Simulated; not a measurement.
## Metal on semiconductor: Si/ZnS/Ca

Aim: where the metal's Fermi level sits in the semiconductor's gap in Si/ZnS/Ca, and what the stack passes. The semiconductor is Si diamond(111), undoped, with its far face capped by hydrogen, and the metal is Ca fcc(111), with ZnS zinc blende(111) between them (whole bilayers). After relaxation the nearest pair at the metal is Ca–Zn at 3.18 Å, along the normal. The common net has a side of 3.861 Å, which strains the semiconductor by -0.2 %, the layer between by +0.2 % and the metal by -1.1 %, against typed lattice constants near PBE's. The first steps treat the bulk crystals alone.

Main program and level: unnamed code; PBE DFT, plane waves, PAW files, in the first sound run; inputs show where later runs differ.

**1. The structure**

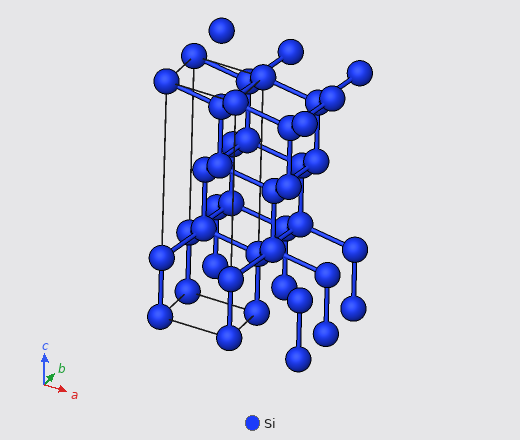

The starting structure, seen from a free direction (silicon blue). 2×2×1 cells are drawn. Bonds to atoms that aren't drawn are left out. Some periodic images of atoms are drawn too.

**2. Layer spacing of the electrode, 6 atoms, electrode Si diamond(111)**

The electrode is held to the junction's net and relaxed along the normal; its spacing is used for the ideal lead layers.

input.yaml

```yaml
crystal:
  lattice:
    - [3.861, 0.0, 0.0]
    - [-1.9305, 3.343724084, 0.0]
    - [0.0, 0.0, 9.4861045318]
  atoms:
    - { symbol: Si, position: [0.0, 0.0, 0.0] }
    - { symbol: Si, position: [0.0, 0.0, 0.25] }
    - { symbol: Si, position: [0.3333333333, 0.6666666667, 0.3333333333] }
    - { symbol: Si, position: [0.3333333333, 0.6666666667, 0.5833333333] }
    - { symbol: Si, position: [0.6666666667, 0.3333333333, 0.6666666667] }
    - { symbol: Si, position: [0.6666666667, 0.3333333333, 0.9166666667] }
kpoints:
  mp_grid: { grid: [12, 12, 3] }
scf:
  occupations: { method: fermi_dirac, width: 0.1 }
  max_iter: 150
hamiltonian:
  xc: pbe
relax:
  f_tol: 0.01
  max_steps: 40
  cell: { fix: [a, b, angles] }
```

Run with:

```
> dft run input.yaml --threads 4 --pin off --max-ram 10240MiB --backend cpu --events-out ev --progress --plain --runs-dir out
```

Numbers of over 12 decimals in the logs are rounded to 6 here.

The program printed:

```text
Engine: dft, aarch64-unknown-linux-gnu
Pseudopotentials: kind: paw
Pseudopotential: Si, paw, valence charge 4, recommended cutoff 420 eV (normal), Si.paw
Functional definition: PBE
  parameter kappa = 0.804
  parameter beta = 0.066725
  exchange = pbe_x(kappa = kappa, mu = beta*pi^2/3)
  correlation = pbe_c(beta = beta)
Crystal: 6 atoms, lattice volume = 122.467 Å³
Basis set: ecut = 420 eV, 2431 PW (Γ), exchange–correlation on 54×54×128 points (8 copies of the dense FFT grid, shifted against one another)
Bands: 18, of which v1, the nominal top of the filled ones, is band 12 counted from 1 (11 counted from 0)
Symmetry: 36 space group operations
Space group: R-3m (ITA 166), of the structure as read, at distance tolerance 5.0e-5 Å
k-points: 50 of 432
Non-local potential: Si, projectors of the file, l = 0: 2, l = 1: 2, l = 2: 2
PAW form: soft (Blöchl's): semilocal exchange-correlation on the pseudo side does not see the compensation charge
PAW one-centre angular grid: Si, 110 points (default); XC on 64 Gauss nodes
Initial density: superposition of atomic densities (neutral atoms: chi_scale 0, normalization atom), corrected by the library's trained network
Initial wavefunctions: pseudopotential atomic-orbital guess
Functional: x = pbe(κ = 0.804, μ = 0.219515), c = pbe(β = 0.066725)
SCF iter   1: F=—  HF=-3814.859339 eV  |F-HF|=—  |Δ(HF+E_count)|=         —  Δρ=1.28e-3  dr2=1.29e-3  ethr=1.77e-3  ⟨swp⟩=6.6  Hψ=5598  notcnv=0
preconditioner: auto → Resta (q_TF=auto, 2.079 Å⁻¹)  ε∞=5.4  [insulator: Δε(μ)=0.731 eV  Ē_g=7.838 eV  σ=0.100 eV  W_gap=0.94  n_scr=24 (ndim 8)  ℏωp=16.4 eV  f_vac=0.000  D(μ)=0.04/eV (n_scr^D=0)  ε∞_Penn≈5.4]
SCF iter   2: F=—  HF=-3814.860326 eV  |F-HF|=—  |Δ(HF+E_count)|=   9.88e-4  Δρ=6.85e-4  dr2=3.90e-4  ethr=5.40e-6  ⟨swp⟩=2.2  Hψ=1814  notcnv=0
SCF iter   3: F=—  HF=-3814.860484 eV  |F-HF|=—  |Δ(HF+E_count)|=   1.57e-4  Δρ=8.43e-5  dr2=1.08e-5  ethr=1.63e-6  ⟨swp⟩=2.0  Hψ=1500  notcnv=0
SCF iter   4: F=—  HF=-3814.860492 eV  |F-HF|=—  |Δ(HF+E_count)|=   8.68e-6  Δρ=2.13e-5  dr2=9.46e-7  ethr=4.49e-8  ⟨swp⟩=2.0  Hψ=1500  notcnv=0
iter 5 did not close the SCF: its close was put off for the readings that it lacked (scf_convergence_deferred on its scf_iter line)
SCF iter   5: F=-3814.860493 eV  HF=-3814.860493 eV  |F-HF|=2.54e-8  |Δ(HF+E_count)|=   8.42e-7  Δρ=4.71e-6  dr2=1.51e-8  ethr=3.94e-9  ⟨swp⟩=2.0  Hψ=1494  notcnv=0
SCF iter   6: F=-3814.860493 eV  HF=-3814.860493 eV  |F-HF|=8.96e-11  |Δ(HF+E_count)|=   2.96e-8  Δρ=1.59e-6  dr2=2.04e-9  ethr=6.29e-11  ⟨swp⟩=2.2  Hψ=3030  notcnv=0
SCF 1 converged in 6 iterations: F = -3814.860493 eV  dr2 = 2.04e-9
  greatest PAW one-centre occupation: 0.633 electrons in one spin orbital (limit 2), on the Si atom at site 5 (counted from 0), in its partial waves of l = 0
relax step   1: F+E_penalty+E_count = -3814.86049320 eV  Δ(F+E_penalty+E_count) = +0.000e0 eV  max|allowed force component| = 3.174e-2 eV/Å  Δτ_max = 0.0000 Å  P = +0.214 GPa  Ω = 122.467 Å³  fix = [a, b, alpha, beta, gamma]  reactions: a +0.420, b +0.420 GPa  (6 SCF iters, dr2 threshold 1.00e-7 eV, accepted)
Crystal: 6 atoms, lattice volume = 122.433 Å³
Initial density: handed on by an earlier stage of this run
Initial wavefunctions: those handed on with the density
iter 1 solved again at ethr=1.56e-8 eV; its pass at ethr=3.10e-3 eV (dr2=3.74e-6 eV) is discarded
SCF iter   1: F=—  HF=-3814.860621 eV  |F-HF|=—  |Δ(HF+E_count)|=         —  Δρ=7.45e-5  dr2=5.48e-6  ethr=1.56e-8  ⟨swp⟩=2.8  Hψ=5777  notcnv=0
preconditioner: auto → Resta (q_TF=auto, 2.079 Å⁻¹)  ε∞=5.4  [insulator: Δε(μ)=0.727 eV  Ē_g=7.840 eV  σ=0.100 eV  W_gap=0.94  n_scr=24 (ndim 8)  ℏωp=16.4 eV  f_vac=0.000  D(μ)=0.04/eV (n_scr^D=0)  ε∞_Penn≈5.4]
SCF iter   2: F=—  HF=-3814.860622 eV  |F-HF|=—  |Δ(HF+E_count)|=   1.40e-6  Δρ=4.09e-5  dr2=1.61e-6  ethr=1.56e-8  ⟨swp⟩=1.8  Hψ=1297  notcnv=0
SCF iter   3: F=-3814.860622 eV  HF=-3814.860622 eV  |F-HF|=5.55e-9  |Δ(HF+E_count)|=   2.49e-7  Δρ=3.04e-6  dr2=1.42e-8  ethr=4.05e-10  ⟨swp⟩=3.0  Hψ=3710  notcnv=0
SCF 2 converged in 3 iterations: F = -3814.860622 eV  dr2 = 1.42e-8
relax step   2: F+E_penalty+E_count = -3814.86062222 eV  Δ(F+E_penalty+E_count) = -1.290e-4 eV  max|allowed force component| = 7.955e-3 eV/Å  Δτ_max = 0.0008 Å  P = +0.238 GPa  Ω = 122.433 Å³  energy of the carried Pulay correction = +4.531e-6 eV  fix = [a, b, alpha, beta, gamma]  reactions: a +0.392, b +0.392 GPa  (3 SCF iters, dr2 threshold 9.73e-8 eV, accepted)
Crystal: 6 atoms, lattice volume = 122.399 Å³
iter 1 solved again at ethr=5.37e-9 eV; its pass at ethr=3.10e-3 eV (dr2=1.29e-6 eV) is discarded
SCF iter   1: F=—  HF=-3814.860637 eV  |F-HF|=—  |Δ(HF+E_count)|=         —  Δρ=3.71e-5  dr2=1.91e-6  ethr=5.37e-9  ⟨swp⟩=2.5  Hψ=5791  notcnv=0
preconditioner: auto → Resta (q_TF=auto, 2.080 Å⁻¹)  ε∞=5.4  [insulator: Δε(μ)=0.726 eV  Ē_g=7.841 eV  σ=0.100 eV  W_gap=0.94  n_scr=24 (ndim 8)  ℏωp=16.4 eV  f_vac=0.000  D(μ)=0.04/eV (n_scr^D=0)  ε∞_Penn≈5.4]
SCF iter   2: F=—  HF=-3814.860639 eV  |F-HF|=—  |Δ(HF+E_count)|=   1.90e-6  Δρ=1.99e-5  dr2=5.62e-7  ethr=5.37e-9  ⟨swp⟩=2.0  Hψ=1453  notcnv=0
SCF iter   3: F=-3814.860638 eV  HF=-3814.860638 eV  |F-HF|=5.96e-9  |Δ(HF+E_count)|=   1.26e-7  Δρ=1.94e-6  dr2=6.67e-9  ethr=5.21e-11  ⟨swp⟩=3.6  Hψ=3871  notcnv=0
SCF 3 converged in 3 iterations: F = -3814.860638 eV  dr2 = 6.67e-9
relax step   3: F+E_penalty+E_count = -3814.86063840 eV  Δ(F+E_penalty+E_count) = -1.618e-5 eV  max|allowed force component| = 2.831e-4 eV/Å  Δτ_max = 0.0002 Å  P = +0.263 GPa  Ω = 122.399 Å³  energy of the carried Pulay correction = +9.273e-6 eV  fix = [a, b, alpha, beta, gamma]  reactions: a +0.391, b +0.391 GPa  (3 SCF iters, dr2 threshold 1.25e-8 eV, accepted)
Initial wavefunctions: pseudopotential atomic-orbital guess (no wavefunctions were taken with the density)
iter 1 solved again at ethr=5.35e-8 eV; its pass at ethr=3.10e-3 eV (dr2=1.28e-5 eV) is discarded
SCF iter   1: F=—  HF=-3814.860626 eV  |F-HF|=—  |Δ(HF+E_count)|=         —  Δρ=2.25e-6  dr2=5.71e-9  ethr=5.35e-8  ⟨swp⟩=3.2  Hψ=8274  notcnv=0
preconditioner: auto → Resta (q_TF=auto, 2.080 Å⁻¹)  ε∞=5.4  [insulator: Δε(μ)=0.727 eV  Ē_g=7.841 eV  σ=0.100 eV  W_gap=0.94  n_scr=24 (ndim 8)  ℏωp=16.4 eV  f_vac=0.000  D(μ)=0.04/eV (n_scr^D=0)  ε∞_Penn≈5.4]
SCF iter   2: F=—  HF=-3814.860629 eV  |F-HF|=—  |Δ(HF+E_count)|=   3.17e-6  Δρ=1.35e-6  dr2=3.55e-9  ethr=2.38e-11  ⟨swp⟩=3.0  Hψ=1772  notcnv=0
SCF iter   3: F=—  HF=-3814.860629 eV  |F-HF|=—  |Δ(HF+E_count)|=   3.00e-9  Δρ=5.19e-7  dr2=3.64e-10  ethr=1.48e-11  ⟨swp⟩=2.9  Hψ=1655  notcnv=0
SCF iter   4: F=-3814.860629 eV  HF=-3814.860629 eV  |F-HF|=1.23e-11  |Δ(HF+E_count)|=  6.58e-10  Δρ=2.23e-7  dr2=3.33e-11  ethr=1.00e-12  ⟨swp⟩=3.0  Hψ=3637  notcnv=0
SCF 4 converged in 4 iterations: F = -3814.860629 eV  dr2 = 3.33e-11
relax step   4: F+E_penalty+E_count = -3814.86062916 eV  Δ(F+E_penalty+E_count) = +9.240e-6 eV  max|allowed force component| = 2.833e-4 eV/Å  Δτ_max = 0.0000 Å  P = +0.263 GPa  Ω = 122.399 Å³  fix = [a, b, alpha, beta, gamma]  reactions: a +0.391, b +0.391 GPa  stress off target by 6.69e-3 GPa on what of the cell is left free  SCF on the basis re-selected at this cell (its energy is not comparable with the rows above)  (4 SCF iters)
basis re-selected at this cell: Δ(F+E_penalty+E_count) = +9.240e-6 eV, ΔP = -0.000 GPa vs the last step (what re-selecting the basis moved, of the pressure what is left beyond the Pulay correction that the steps carried, after the strain that the cell walked since its last selection, with what the two solves' SCF thresholds leave and, on support functions, any second-order correction that the steps lacked; it is no m [...]
SCF converged after 4 iterations
Free energy (F): -3814.860629 eV
Harris-Foulkes:  -3814.860629 eV  (|F-HF|=1.23e-11)
Internal energy: -3814.858383 eV  (E = F + TS)
E sigma→0 (E₀):  -3814.859506 eV
Entropy (-TS):   -0.002247 eV (-0.374 meV/atom)
Fermi energy:    6.349750 eV
--- Per-component energies (eV) ---
  E_band       = 24.567037
  E_kinetic    = 240.683533
  E_local      = -167.883000  (includes V_loc(G=0)·N_el)
  E_nonlocal   = 155.360791
  E_hartree    = 45.409489
  E_xc         = -330.490229
  E_vxc        = -279.621390  (∫ρ·V_xc dr)
  E_paw        = -3076.617387  (= ΣΔE_a)
  E_vpaw       = -14.791953  (= ΣTr[D̂ρ^β])
  E_aug_tail   = 0.000038  (compensation charges beyond the density's cutoff)
  E_ewald      = -681.321618
  E_smearing   = -0.002247  (= −TS)
  E_closure    = 0.000000  (closes the sum)
  Σ components = -3814.860629   (vs F -3814.860629, Δ=0.00e0)
--- Forces (eV/Å), atoms counted from 1 ---
  atom   1  Si    -0.00000000     0.00000000     0.00028328
  atom   2  Si    -0.00000000    -0.00000000    -0.00028328
  atom   3  Si     0.00000000     0.00000000     0.00028328
  atom   4  Si    -0.00000000    -0.00000000    -0.00028328
  atom   5  Si     0.00000000     0.00000000     0.00028328
  atom   6  Si    -0.00000000    -0.00000000    -0.00028328
  max |Σ_I F_I| component: 3.39e-17 eV/Å
--- Stress (GPa, compression-positive) ---
        0.391442      -0.000000       0.000000
       -0.000000       0.391442       0.000000
        0.000000       0.000000       0.006689
  P = ⅓ Tr σ = 0.2632 GPa (2.632 kbar)
--- Relaxed structure (3 steps of the walk, 3 accepted, 1 SCFs on fresh bases) ---
  F+E_penalty+E_count = -3814.86062916 eV   max|allowed force component| = 2.833e-4 eV/Å   (the final SCF, on the basis selected at the relaxed cell)
  cell:  # Å, volume = 122.3985 Å³
    - [3.861000, 0, 0]
    - [-1.930500, 3.343724, 0]
    - [0, 0, 9.480822]
  atoms:
    - { symbol: Si, position: [0, 0, 0.000104501] }
    - { symbol: Si, position: [0, 0, 0.249895] }
    - { symbol: Si, position: [0.333333, 0.666667, 0.333438] }
    - { symbol: Si, position: [0.333333, 0.666667, 0.583229] }
    - { symbol: Si, position: [0.666667, 0.333333, 0.666771] }
    - { symbol: Si, position: [0.666667, 0.333333, 0.916562] }
```

It took 4.8 s on 4 threads of Arm Neoverse V2, shared host; peak memory 0.43 GiB.

Little changed from the start: no atom moved by 0.005 Å and no cell edge by 0.1 %.

Numbers from this step:

- free energy: -3814.8606 eV
- Fermi energy: 6.350 eV
- pressure: 0.2632 GPa

**3. The strained electrode, 3 atoms, electrode Ca fcc(111)**

System of this step: Ca. Symmetry: R-3m, No. 166, trigonal system. The conventional cell has a = 3.861 Å, b = 3.861 Å, c = 9.633 Å, α = 90.00°, β = 90.00°, γ = 120.00°. Nearest to Ca lie 12 Ca at 3.86 to 3.91 Å.

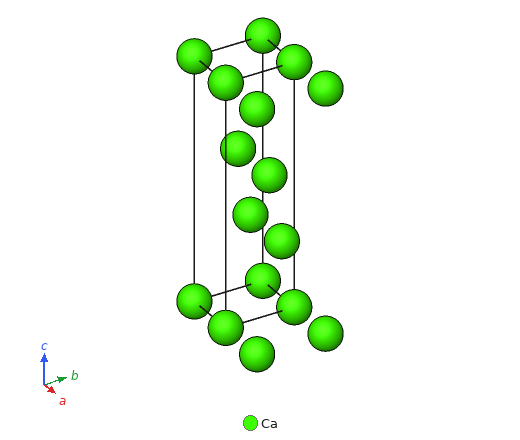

The cell of this step (calcium green). 2×1×1 cells are drawn. Some periodic images of atoms are drawn too.

The electrode is held to the junction's net and relaxed along the normal; its spacing is used for the ideal lead layers.

input.yaml, the sections that differ from step 2:

```yaml
crystal:
  lattice:
    - [3.861, 0.0, 0.0]
    - [-1.9305, 3.343724084, 0.0]
    - [0.0, 0.0, 9.6333288504]
  atoms:
    - { symbol: Ca, position: [0.0, 0.0, 0.0] }
    - { symbol: Ca, position: [0.3333333333, 0.6666666667, 0.3333333333] }
    - { symbol: Ca, position: [0.6666666667, 0.3333333333, 0.6666666667] }
# kpoints, scf, hamiltonian, relax: as in step 2
```

The program printed:

```text
[...]
Crystal: 3 atoms, lattice volume = 124.367 Å³
Basis set: ecut = 420 eV, 2493 PW (Γ), exchange–correlation on 54×54×144 points (8 copies of the dense FFT grid, shifted against one another)
Bands: 19, of which v1, the nominal top of the filled ones, is band 15 counted from 1 (14 counted from 0)
Symmetry: 36 space group operations
[...]
k-points: 50 of 432
[...]
SCF iter   1: F=—  HF=-5450.637418 eV  |F-HF|=—  |Δ(HF+E_count)|=         —  Δρ=7.42e-4  dr2=6.23e-4  ethr=1.77e-3  ⟨swp⟩=8.3  Hψ=11275  notcnv=0
automatic band count: the SCF goes on with 23 bands, as 19 were too few: the levels above may hold too much charge
[...]
SCF iter   2: F=—  HF=-5450.638679 eV  |F-HF|=—  |Δ(HF+E_count)|=   1.26e-3  Δρ=4.01e-4  dr2=1.57e-4  ethr=2.08e-6  ⟨swp⟩=2.6  Hψ=2362  notcnv=0
[...]
SCF iter   6: F=-5450.638899 eV  HF=-5450.638899 eV  |F-HF|=3.06e-10  |Δ(HF+E_count)|=   1.09e-8  Δρ=2.70e-6  dr2=1.55e-8  ethr=3.33e-10  ⟨swp⟩=4.0  Hψ=3078  notcnv=0
SCF 1 converged in 6 iterations: F = -5450.638899 eV  dr2 = 1.55e-8
[...]
relax step   1: F+E_penalty+E_count = -5450.63889933 eV  Δ(F+E_penalty+E_count) = +0.000e0 eV  max|allowed force component| = 9.363e-26 eV/Å  Δτ_max = 0.0000 Å  P = +0.314 GPa  Ω = 124.367 Å³  fix = [a, b, alpha, beta, gamma]  reactions: a +0.575, b +0.575 GPa  (6 SCF iters, dr2 threshold 1.00e-7 eV, accepted)
Crystal: 3 atoms, lattice volume = 124.059 Å³
Basis set: ecut = 420 eV, 2481 PW (Γ), exchange–correlation on 54×54×144 points (8 copies of the dense FFT grid, shifted against one another)
Bands: 23, of which v1, the nominal top of the filled ones, is band 15 counted from 1 (14 counted from 0)
[...]
SCF iter   3: F=-5450.639218 eV  HF=-5450.639218 eV  |F-HF|=2.00e-9  |Δ(HF+E_count)|=   4.61e-7  Δρ=5.39e-6  dr2=5.75e-8  ethr=3.58e-10  ⟨swp⟩=2.6  Hψ=3967  notcnv=0
SCF 2 converged in 3 iterations: F = -5450.639218 eV  dr2 = 5.75e-8
relax step   2: F+E_penalty+E_count = -5450.63921815 eV  Δ(F+E_penalty+E_count) = -3.188e-4 eV  max|allowed force component| = 6.881e-27 eV/Å  Δτ_max = 0.0000 Å  P = +0.359 GPa  Ω = 124.059 Å³  energy of the carried Pulay correction = +1.222e-5 eV  fix = [a, b, alpha, beta, gamma]  reactions: a +0.594, b +0.594 GPa  (3 SCF iters, dr2 threshold 1.07e-7 eV, accepted)
Crystal: 3 atoms, lattice volume = 123.704 Å³
[...]
SCF iter   4: F=-5450.639353 eV  HF=-5450.639353 eV  |F-HF|=5.80e-10  |Δ(HF+E_count)|=   2.56e-9  Δρ=1.56e-6  dr2=4.09e-9  ethr=1.02e-10  ⟨swp⟩=3.9  Hψ=3000  notcnv=0
SCF 3 converged in 4 iterations: F = -5450.639353 eV  dr2 = 4.09e-9
relax step   3: F+E_penalty+E_count = -5450.63935299 eV  Δ(F+E_penalty+E_count) = -1.348e-4 eV  max|allowed force component| = 3.082e-27 eV/Å  Δτ_max = 0.0000 Å  P = +0.411 GPa  Ω = 123.704 Å³  energy of the carried Pulay correction = +2.628e-5 eV  fix = [a, b, alpha, beta, gamma]  reactions: a +0.615, b +0.615 GPa  (4 SCF iters, dr2 threshold 3.06e-8 eV, accepted)
[...]
SCF iter   1: F=—  HF=-5450.639329 eV  |F-HF|=—  |Δ(HF+E_count)|=         —  Δρ=6.21e-6  dr2=9.48e-9  ethr=1.02e-7  ⟨swp⟩=3.3  Hψ=9309  notcnv=0
eigensolver tolerance schedule: the retry pair's looser diagonalisation over-reported the residual by 3231.89 of it (diagonalisation noise at 0.12 of the residual, at the tolerance the schedule requests for it); recorded, not acted on — ethr = c·dr2/N_el stays at c = 1.0e-1
[...]
SCF iter   2: F=—  HF=-5450.639325 eV  |F-HF|=—  |Δ(HF+E_count)|=   4.35e-6  Δρ=3.18e-6  dr2=3.23e-9  ethr=3.16e-11  ⟨swp⟩=2.4  Hψ=2078  notcnv=0
[...]
SCF iter   5: F=-5450.639325 eV  HF=-5450.639325 eV  |F-HF|=9.09e-13  |Δ(HF+E_count)|=  4.55e-12  Δρ=2.99e-8  dr2=1.06e-12  ethr=1.00e-12  ⟨swp⟩=5.0  Hψ=3918  notcnv=0
SCF 4 converged in 5 iterations: F = -5450.639325 eV  dr2 = 1.06e-12
relax step   4: F+E_penalty+E_count = -5450.63932495 eV  Δ(F+E_penalty+E_count) = +2.804e-5 eV  max|allowed force component| = 7.675e-29 eV/Å  Δτ_max = 0.0000 Å  P = +0.411 GPa  Ω = 123.704 Å³  fix = [a, b, alpha, beta, gamma]  reactions: a +0.615, b +0.615 GPa  stress off target by 1.73e-3 GPa on what of the cell is left free  SCF on the basis re-selected at this cell (its energy is not comparable with the rows above)  (5 SCF iters)
[...]
SCF converged after 5 iterations
Free energy (F): -5450.639325 eV
[...]
Internal energy: -5450.520012 eV  (E = F + TS)
E sigma→0 (E₀):  -5450.579669 eV
Entropy (-TS):   -0.119313 eV (-39.771 meV/atom)
Fermi energy:    5.114047 eV
[...]
--- Stress (GPa, compression-positive) ---
        0.615436       0.000000       0.000000
       -0.000000       0.615436       0.000000
        0.000000       0.000000       0.001734
  P = ⅓ Tr σ = 0.4109 GPa (4.109 kbar)
--- Relaxed structure (3 steps of the walk, 3 accepted, 1 SCFs on fresh bases) ---
[...]
cell:  # Å, volume = 123.7043 Å³
    - [3.861000, 0, 0]
    - [-1.930500, 3.343724, 0]
    - [0, 0, 9.581965]
  atoms:
    - { symbol: Ca, position: [0, 0, 0] }
    - { symbol: Ca, position: [0.333333, 0.666667, 0.333333] }
    - { symbol: Ca, position: [0.666667, 0.333333, 0.666667] }
```

Run time: 4.9 s. Hardware: 4 threads; peak memory 0.45 GiB; 18 s of CPU time.

Relaxation path:

| step | energy less that of the first step (eV) | largest force component (eV/Å) | pressure (GPa) | volume (Å³) |
| --- | --- | --- | --- | --- |
| 1 | 0.0000 | 0.0000 | 0.31 | 124.37 |
| 2 | -0.0003 | 0.0000 | 0.36 | 124.06 |
| 3 | -0.0005 | 0.0000 | 0.41 | 123.70 |
| 4* | -0.0004 | 0.0000 | 0.41 | 123.70 |

Relaxation steps marked * repeat the geometry before them on a plane-wave basis chosen anew for their cell, so energy and pressure can jump there.

The run keeps the 36 symmetry operations that it works with, so distortions that break them were not tested.

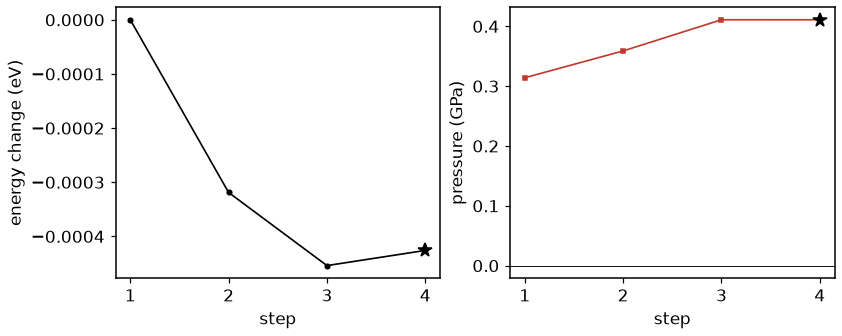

Energy and pressure along the relaxation. Stars mark steps on a basis chosen anew.

| conventional cell, symmetrised | before | after | change |
| --- | --- | --- | --- |
| a (Å) | 3.861 | 3.861 | -0.0 % |
| b (Å) | 3.861 | 3.861 | -0.0 % |
| c (Å) | 9.633 | 9.582 | -0.5 % |
| volume (Å³/atom) | 41.46 | 41.23 | -0.5 % |

Final coordinates:

```cif
data_structure
_symmetry_space_group_name_H-M 'P 1'
_symmetry_Int_Tables_number 1
_cell_length_a 3.8610
_cell_length_b 3.8610
_cell_length_c 9.5820
_cell_angle_alpha 90.000
_cell_angle_beta 90.000
_cell_angle_gamma 120.000
_cell_volume 123.70
loop_
_atom_site_label
_atom_site_type_symbol
_atom_site_fract_x
_atom_site_fract_y
_atom_site_fract_z
_atom_site_occupancy
Ca1 Ca 0.00000 0.00000 0.00000 1
Ca2 Ca 0.33333 0.66667 0.33333 1
Ca3 Ca 0.66667 0.33333 0.66667 1
```

This step gave:

```yaml
free_energy: -5450.6393 eV
fermi_energy: 5.114 eV
pressure: 0.4109 GPa
```

The cell shrank by 0.5 % in volume.

(Continued in part 2 of 5.)

[Logs are printed without paths, hosts, clocks, repeated set-up lines and the standing remarks that a program may print on its own settings, such as how far it seeks lower states.]

[Hosts, paths, dates, database ids (printed as entryN), source tags and the programs' standing remarks are cut or masked in the printed files.]
